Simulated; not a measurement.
## BF3 (charge −1): geometry relaxation

- system: BF3, charge −1, multiplicity 2
- method: r2SCAN/def2-SVP, UKS

The geometry comes from this level: PBE0-D4/def2-TZVP. Figures and captions count atoms from 1; the log counts them from 0 in places.

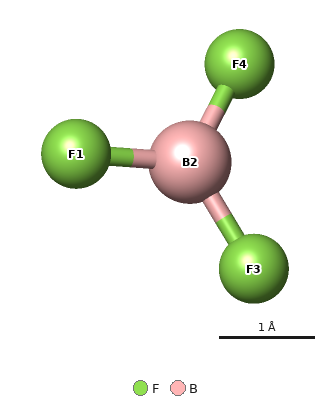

**Figure 1.** The structure as given in the input (ball-and-stick view, seen at a tilt; atoms are numbered from 1 in the order of the input). Bond lengths as drawn: B–F 1.31 Å.

The input:
```yaml
basis:
  gaussian:
    orbitals: def2-SVP
crystal:
  periodic: [false, false, false]
  atoms:
    - {symbol: F, position_ang: [0.543870, 0.210740, 1.174280]}
    - {symbol: B, position_ang: [0.000020, -0.000000, 0.000010]}
    - {symbol: F, position_ang: [-0.265170, -1.223510, -0.389620]}
    - {symbol: F, position_ang: [-0.278730, 1.012770, -0.784660]}
magnetization:
  spin_polarized: true
  initial_magnetization: 1
relax: {}
total_charge: -1
hamiltonian:
  xc: r2scan
```

Command:
```bash
dft run input.yaml --threads 1 --pin off --max-ram 3480MiB --events-out events.jsonl --progress --plain --runs-dir runs
```

Log:
```
The last accepted step is kept in runs//last_step.txt (removed where the run ends without a failure and the disk answers)
Functional definition: r2SCAN
  name "r2SCAN"
  parameter k0 = 0.174
  parameter k1 = 0.065
  parameter a1 = 4.9479
  exchange = r2scan_x(k0 = k0, k1 = k1, a1 = a1)
  correlation = r2scan_c
598 factors; their error is unknown
mean field evaluation 1: about -8817.2199 eV, gradient 6.6e0 eV
mean field evaluation 2: about -8817.1059 eV, gradient 1.1e1 eV
mean field evaluation 4: about -8817.1768 eV, gradient 6.3e0 eV
mean field evaluation 8: about -8817.3659 eV, gradient 5.9e-4 eV
mean field evaluation 16: about -8817.3213 eV, gradient 1.7e-1 eV
mean field evaluation 32: about -8817.3236 eV, gradient 1.8e-1 eV
mean field -8817.46730478 eV, -324.0359467566 hartree, gradient 5.7e-6 eV, S^2 0.752687; 6 other end points of the search recorded, 0 dependent functions left out
the calculation of the forces begins
reference -8817.46731412 eV, -324.0359470998 hartree; 17, 16 occupied and 39, 40 virtual orbitals, 598 factors
relax step   1: F+E_penalty+E_count = -8817.46730478 eV  Δ(F+E_penalty+E_count) = +0.000e0 eV  max|allowed force component| = 4.297e0 eV/Å  Δτ_max = 0.0000 Å  (131 SCF iters, accepted)
these checks for a lower state are left out or cut short: starts, cluster_reference, orbital_swaps, neighbouring_geometries, increment
598 factors; their error is unknown
mean field -8817.98599900 eV, -324.0550084178 hartree, gradient 2.2e-5 eV, S^2 0.753552; 1 other end points of the search recorded, 0 dependent functions left out
the calculation of the forces begins
reference -8817.98600804 eV, -324.0550087498 hartree; 17, 16 occupied and 39, 40 virtual orbitals, 598 factors
relax step   2: F+E_penalty+E_count = -8817.98599900 eV  Δ(F+E_penalty+E_count) = -5.187e-1 eV  max|allowed force component| = 1.837e0 eV/Å  Δτ_max = 0.0534 Å  (55 SCF iters, accepted)
these checks for a lower state are left out or cut short: starts, cluster_reference, orbital_swaps, neighbouring_geometries, increment
598 factors; their error is unknown
mean field -8819.28679457 eV, -324.1028117733 hartree, gradient 7.3e-6 eV, S^2 0.751652; 0 other end points of the search recorded, 0 dependent functions left out
the calculation of the forces begins
reference -8819.28680375 eV, -324.1028121106 hartree; 17, 16 occupied and 39, 40 virtual orbitals, 598 factors
relax step   3: F+E_penalty+E_count = -8819.28679457 eV  Δ(F+E_penalty+E_count) = -1.301e0 eV  max|allowed force component| = 3.229e0 eV/Å  Δτ_max = 0.1919 Å  (38 SCF iters, accepted)
these checks for a lower state are left out or cut short: starts, cluster_reference, orbital_swaps, neighbouring_geometries, increment
598 factors; their error is unknown
mean field evaluation 64: about -8819.7546 eV, gradient 4.3e-2 eV
mean field -8819.75459354 eV, -324.1200030683 hartree, gradient 7.6e-5 eV, S^2 0.751789; 0 other end points of the search recorded, 0 dependent functions left out
the calculation of the forces begins
reference -8819.75460211 eV, -324.1200033832 hartree; 17, 16 occupied and 39, 40 virtual orbitals, 598 factors
relax step   4: F+E_penalty+E_count = -8819.75459354 eV  Δ(F+E_penalty+E_count) = -4.678e-1 eV  max|allowed force component| = 1.600e0 eV/Å  Δτ_max = 0.1941 Å  (30 SCF iters, accepted)
these checks for a lower state are left out or cut short: starts, cluster_reference, orbital_swaps, neighbouring_geometries, increment
598 factors; their error is unknown
mean field -8819.86673740 eV, -324.1241242789 hartree, gradient 7.8e-6 eV, S^2 0.751670; 0 other end points of the search recorded, 0 dependent functions left out
the calculation of the forces begins
reference -8819.86674617 eV, -324.1241246012 hartree; 17, 16 occupied and 39, 40 virtual orbitals, 598 factors
relax step   5: F+E_penalty+E_count = -8819.86673740 eV  Δ(F+E_penalty+E_count) = -1.121e-1 eV  max|allowed force component| = 3.854e-1 eV/Å  Δτ_max = 0.0357 Å  (30 SCF iters, accepted)
these checks for a lower state are left out or cut short: starts, cluster_reference, orbital_swaps, neighbouring_geometries, increment
598 factors; their error is unknown
mean field -8819.87024421 eV, -324.1242531518 hartree, gradient 7.9e-5 eV, S^2 0.751649; 0 other end points of the search recorded, 0 dependent functions left out
the calculation of the forces begins
reference -8819.87025303 eV, -324.1242534761 hartree; 17, 16 occupied and 39, 40 virtual orbitals, 598 factors
relax step   6: F+E_penalty+E_count = -8819.87024421 eV  Δ(F+E_penalty+E_count) = -3.507e-3 eV  max|allowed force component| = 4.107e-2 eV/Å  Δτ_max = 0.0097 Å  (28 SCF iters, accepted)
these checks for a lower state are left out or cut short: starts, cluster_reference, orbital_swaps, neighbouring_geometries, increment
598 factors; their error is unknown
mean field -8819.87033064 eV, -324.1242563281 hartree, gradient 8.9e-5 eV, S^2 0.751648; 0 other end points of the search recorded, 0 dependent functions left out
the calculation of the forces begins
reference -8819.87033946 eV, -324.1242566525 hartree; 17, 16 occupied and 39, 40 virtual orbitals, 598 factors
relax step   7: F+E_penalty+E_count = -8819.87033064 eV  Δ(F+E_penalty+E_count) = -8.643e-5 eV  max|allowed force component| = 5.229e-3 eV/Å  Δτ_max = 0.0017 Å  (21 SCF iters, accepted)
598 factors; their error is unknown
mean field evaluation 96: about -8819.8703 eV, gradient 8.1e-5 eV
```

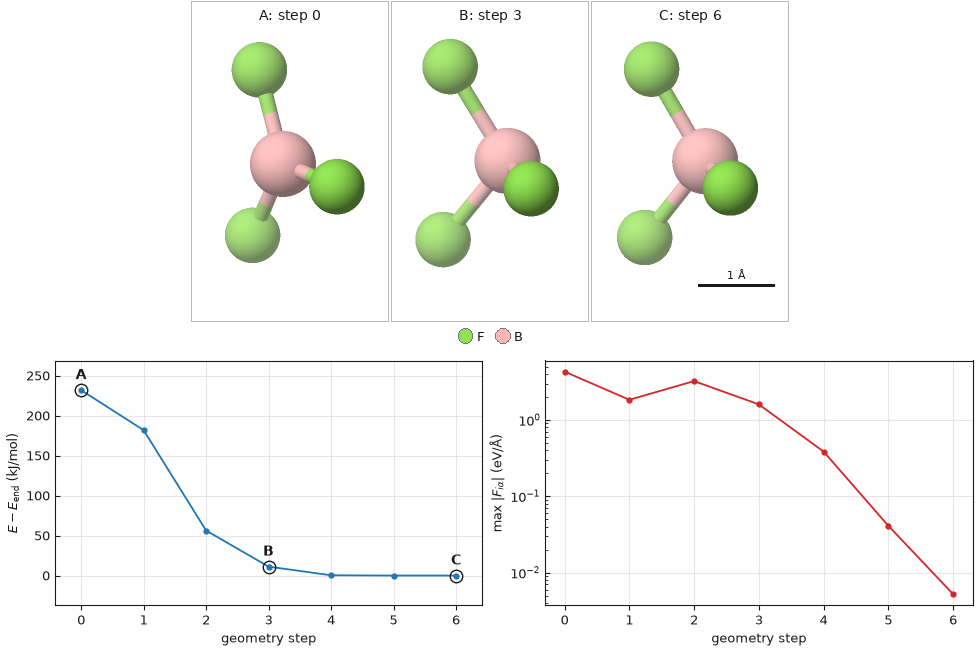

**Figure 2.** Frames of the relaxation (ball-and-stick view, seen at an oblique angle) above the curves, on which the letters mark them (the first geometry is step 0 here and step 1 in the log).

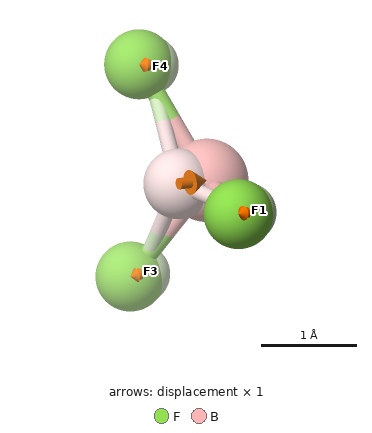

**Figure 3.** Start (faint) and end (solid) with the displacements as orange arrows, at true length (ball-and-stick view, seen at an oblique angle). The two geometries are laid on each other by the best rigid fit. The largest move after the best rigid fit is that of B2, 0.35 Å. By element the largest moves are B 0.35 Å, F 0.12 Å. Among the contacts that change: B2–F3 1.311 → 1.414 Å. Among the angles that change: F1–B2–F3 120.0° → 109.5°. After 6 geometry steps the energy has fallen by 231.9 kJ/mol. Largest force component: 4.3 eV/Å at the start, 0.0052 eV/Å at the end. (Atoms are counted from 1 in the order of the input.)

```
mean field -8819.87033064 eV, -324.1242563281 hartree, gradient 8.9e-5 eV, S^2 0.751648; 1 other end points of the search recorded, 0 dependent functions left out
the calculation of the forces begins
reference -8819.87033946 eV, -324.1242566525 hartree; 17, 16 occupied and 39, 40 virtual orbitals, 598 factors
Total energy: -8819.87033946 eV, -324.1242566525 hartree
Atom 0 at     0.445818     0.222108     1.242014 Å, force     0.003339     0.000793     0.004408 eV/Å
Atom 1 at     0.321300    -0.023592    -0.144575 Å, force    -0.003267     0.000240     0.001422 eV/Å
Atom 2 at    -0.376671    -1.236019    -0.347904 Å, force    -0.000008    -0.005229    -0.002080 eV/Å
Atom 3 at    -0.390457     1.037503    -0.749526 Å, force    -0.000064     0.004196    -0.003751 eV/Å
Dipole moment:    -0.221806     0.016282     0.099787 e Å
```

Trajectory as extended XYZ (Å, eV, eV/Å), 7 frames, from step=1 to step=7:
```
4
Properties=species:S:1:pos:R:3:forces:R:3 step=1 energy=-8817.46731
F     0.5439    0.2107    1.1743    1.9087   0.7402   4.1249
B     0.0000    0.0000    0.0000    0.0044  -0.0003  -0.0019
F    -0.2652   -1.2235   -0.3896   -0.9327  -4.2975  -1.3677
F    -0.2787    1.0128   -0.7847   -0.9804   3.5576  -2.7553
4
Properties=species:S:1:pos:R:3:forces:R:3 step=2 energy=-8817.98600
F     0.5651    0.2194    1.2225    0.6695   0.3286   1.8371
B     0.0028   -0.0002   -0.0012    0.4499  -0.0332  -0.2033
F    -0.2769   -1.2732   -0.4051   -0.5495  -1.8324  -0.5193
F    -0.2910    1.0540   -0.8162   -0.5699   1.5370  -1.1146
4
Properties=species:S:1:pos:R:3:forces:R:3 step=3 energy=-8819.28679
F     0.5307    0.2329    1.3001   -1.6816  -0.1555  -0.8223
B     0.1774   -0.0130   -0.0798    3.2292  -0.2371  -1.4531
F    -0.3467   -1.3226   -0.3959   -0.7813   1.4404   0.9179
F    -0.3614    1.1027   -0.8244   -0.7662  -1.0478   1.3575
4
Properties=species:S:1:pos:R:3:forces:R:3 step=4 energy=-8819.75459
F     0.4500    0.2288    1.2796    0.0068  -0.2431  -1.3762
B     0.3540   -0.0260   -0.1593   -1.5998   0.1174   0.7194
F    -0.3949   -1.2692   -0.3538    0.7899   1.1452   0.1372
F    -0.4091    1.0665   -0.7664    0.8030  -1.0195   0.5196
4
Properties=species:S:1:pos:R:3:forces:R:3 step=5 energy=-8819.86674
F     0.4431    0.2226    1.2451    0.0705  -0.0318  -0.1822
B     0.3317   -0.0244   -0.1492   -0.3854   0.0282   0.1725
F    -0.3805   -1.2374   -0.3469    0.1567   0.1207  -0.0162
F    -0.3943    1.0391   -0.7490    0.1582  -0.1171   0.0258
4
Properties=species:S:1:pos:R:3:forces:R:3 step=6 energy=-8819.87024
F     0.4450    0.2220    1.2415    0.0218   0.0022   0.0117
B     0.3228   -0.0237   -0.1453   -0.0411   0.0030   0.0182
F    -0.3770   -1.2352   -0.3474    0.0097  -0.0195  -0.0119
F    -0.3908    1.0369   -0.7488    0.0095   0.0143  -0.0179
4
Properties=species:S:1:pos:R:3:forces:R:3 step=7 energy=-8819.87033
F     0.4458    0.2221    1.2420    0.0033   0.0008   0.0044
B     0.3213   -0.0236   -0.1446   -0.0033   0.0002   0.0014
F    -0.3767   -1.2360   -0.3479    0.0000  -0.0052  -0.0021
F    -0.3905    1.0375   -0.7495   -0.0001   0.0042  -0.0038
```

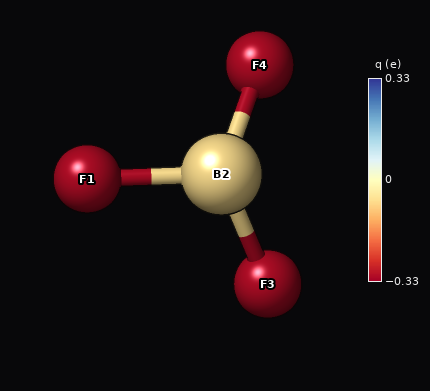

**Figure 4.** Mulliken charges, as the colour of each atom (ball-and-stick view, seen at a tilt; atoms are numbered from 1 in the order of the input). By element: F −0.31 and B −0.07 e.

Summary:

| quantity | value |
| --- | --- |
| outcome | converged |
| total energy | −324.124257 hartree |
| basis functions | 56 |
| largest force | 0.006 eV/Å |
| ⟨S²⟩ | 0.752 |
| SCF solution under orbital rotations | stable |
| hardware | 1 thread of Arm Neoverse V1, 24 GiB of memory available, shared host |
| wall time | 31 s |
| peak memory | 0.14 GiB |
